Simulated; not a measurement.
**Single-point calculation, with input and output: C14H26MoN3O2P (charge −1)**

The run: single-point calculation of C14H26MoN3O2P, charge −1, multiplicity 2. Method and program: UKS CCSD(T)/STO-3G.

The geometry comes from this level: r2SCAN-D4/def2-SVP.

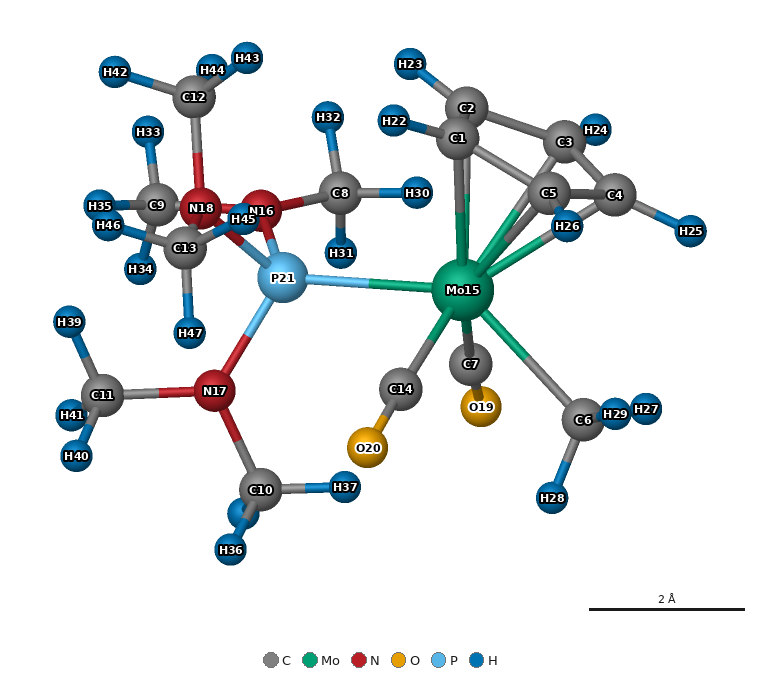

Figure 1. The input geometry (ball-and-stick view, seen at a tilt; atoms are numbered from 1 in the order of the input). Sticks mark near contacts. Bond lengths as drawn: C–C 1.42 to 1.43 Å, C–H 1.09 to 1.11 Å, C–Mo 1.94 to 2.40 Å, C–N 1.45 Å, C–O 1.17 Å, Mo–P 2.44 Å and N–P 1.71 to 1.73 Å.

### Outcome

| quantity | value |
| --- | --- |
| outcome | refused by the program |
| hardware | 4 CPU threads, shared host |

A setting was made wrong on purpose: method. The program refused the input: “YAML parse error: error: line 55 column 19: hamiltonian.xc: no functional is named "CCSD(T)" …”

### Input file
```yaml
crystal:
  periodic: [false, false, false]
  atoms:
    - {symbol: C, position_ang: [0.809172, -0.937776, 2.640455]}
    - {symbol: C, position_ang: [0.349519, 0.418302, 2.697246]}
    - {symbol: C, position_ang: [1.484972, 1.270782, 2.820842]}
    - {symbol: C, position_ang: [2.643387, 0.451103, 2.805359]}
    - {symbol: C, position_ang: [2.235680, -0.914503, 2.692745]}
    - {symbol: C, position_ang: [3.790181, 0.350656, 0.085044]}
    - {symbol: C, position_ang: [1.746392, 1.686569, -0.463300]}
    - {symbol: C, position_ang: [-1.160965, 2.627346, 0.253717]}
    - {symbol: C, position_ang: [-2.888495, 1.387662, -0.900216]}
    - {symbol: C, position_ang: [0.575956, 0.015192, -2.976607]}
    - {symbol: C, position_ang: [-1.649657, -0.893598, -2.849952]}
    - {symbol: C, position_ang: [-2.493156, -1.124546, 1.220303]}
    - {symbol: C, position_ang: [-1.190049, -2.631438, -0.151006]}
    - {symbol: C, position_ang: [1.921718, -1.370933, -0.472075]}
    - {symbol: Mo, position_ang: [1.581941, 0.132369, 0.709284]}
    - {symbol: N, position_ang: [-1.621849, 1.326679, -0.191416]}
    - {symbol: N, position_ang: [-0.506578, -0.399506, -2.102797]}
    - {symbol: N, position_ang: [-1.639627, -1.266629, 0.058382]}
    - {symbol: O, position_ang: [1.888594, 2.647252, -1.109311]}
    - {symbol: O, position_ang: [2.170151, -2.302501, -1.129475]}
    - {symbol: P, position_ang: [-0.563323, -0.005979, -0.436352]}
    - {symbol: H, position_ang: [0.185309, -1.830103, 2.602166]}
    - {symbol: H, position_ang: [-0.692061, 0.742518, 2.694229]}
    - {symbol: H, position_ang: [1.471005, 2.358009, 2.903831]}
    - {symbol: H, position_ang: [3.672583, 0.804680, 2.864072]}
    - {symbol: H, position_ang: [2.895809, -1.781989, 2.679663]}
    - {symbol: H, position_ang: [4.188194, 1.321895, 0.415627]}
    - {symbol: H, position_ang: [3.966189, 0.259439, -0.995669]}
    - {symbol: H, position_ang: [4.341995, -0.455978, 0.591400]}
    - {symbol: H, position_ang: [-0.243388, 2.525294, 0.846830]}
    - {symbol: H, position_ang: [-0.948791, 3.318284, -0.586015]}
    - {symbol: H, position_ang: [-1.934697, 3.094444, 0.890248]}
    - {symbol: H, position_ang: [-3.628584, 1.940115, -0.293647]}
    - {symbol: H, position_ang: [-2.801909, 1.905716, -1.876703]}
    - {symbol: H, position_ang: [-3.285976, 0.379519, -1.074498]}
    - {symbol: H, position_ang: [0.841912, -0.815478, -3.655947]}
    - {symbol: H, position_ang: [1.470339, 0.272416, -2.397758]}
    - {symbol: H, position_ang: [0.294054, 0.889692, -3.596923]}
    - {symbol: H, position_ang: [-2.424498, -1.270297, -2.171185]}
    - {symbol: H, position_ang: [-1.331000, -1.727396, -3.503638]}
    - {symbol: H, position_ang: [-2.092922, -0.112560, -3.499570]}
    - {symbol: H, position_ang: [-3.432305, -1.686648, 1.064153]}
    - {symbol: H, position_ang: [-2.026746, -1.518637, 2.146570]}
    - {symbol: H, position_ang: [-2.746047, -0.068956, 1.382907]}
    - {symbol: H, position_ang: [-0.598667, -3.019631, 0.703890]}
    - {symbol: H, position_ang: [-2.063331, -3.294154, -0.286707]}
    - {symbol: H, position_ang: [-0.560442, -2.696725, -1.048194]}
basis:
  gaussian: {orbitals: STO-3G, point_charges: [{charge: 1.00, position_ang: [8.971, -0.303, 0.841]}]}
total_charge: -1
magnetization: {spin_polarized: true, initial_magnetization: 1}
hamiltonian: {xc: {name: CCSD(T)}}
accuracy: high
output: {forces: true}
```

Run as:
```bash
dft run in.yaml --threads 4 --pin off --events-out ev --progress --plain --max-ram 41984MiB --backend cuda --devices 0, --max-vram 37GiB
```

### What the program printed
```
Error: YAML parse error: error: line 55 column 19: hamiltonian.xc: no functional is named "CCSD(T)"; the names, which are not case-sensitive, are SVWN5, SPW92, PBE, PBE0, PBEsol, revPBE, revPBE0, RPBE, rPW86-PBE, HSE06, wPBEh, LC-wPBE, HISS, HF, BLYP, B3LYP, B3LYP5, BHLYP, CAM-B3LYP, r2SCAN, r2SCANh, r2SCAN0, r2SCAN50, B97, wB97, wB97X, wB97X-V, B97M-V, wB97M-V, B2PLYP, B2GP-PLYP, PBE0-DH, PBE-QIDH
  --> <input>:55:19
   |
53 | total_charge: -1
54 | magnetization: {spin_polarized: true, initial_magnetization: 1}
55 | hamiltonian: {xc: {name: CCSD(T)}}
   |                   ^ hamiltonian.xc: no functional is named "CCSD(T)"; the names, which are not case-sensitive, are SVWN5, SPW92, PBE, PBE0, PBEsol, revPBE, revPBE0, RPBE, rPW86-PBE, HSE06, wPBEh, LC-wPBE, HISS, HF, BLYP, B3LYP, B3LYP5, BHLYP, CAM-B3LYP, r2SCAN, r2SCANh, r2SCAN0, r2SCAN50, B97, wB97, wB97X, wB97X-V, B97M-V, wB97M-V, B2PLYP, B2GP-PLYP, PBE0-DH, PBE-QIDH
56 | accuracy: high
57 | output: {forces: true}
   |
```

Timing: the run behind this (47 atoms in its input) lasted 0.05 s of wall time on one NVIDIA H100 GPU, with 4 threads of AMD EPYC 7R13. The machine and GPU were shared with other jobs. The program was a development build.
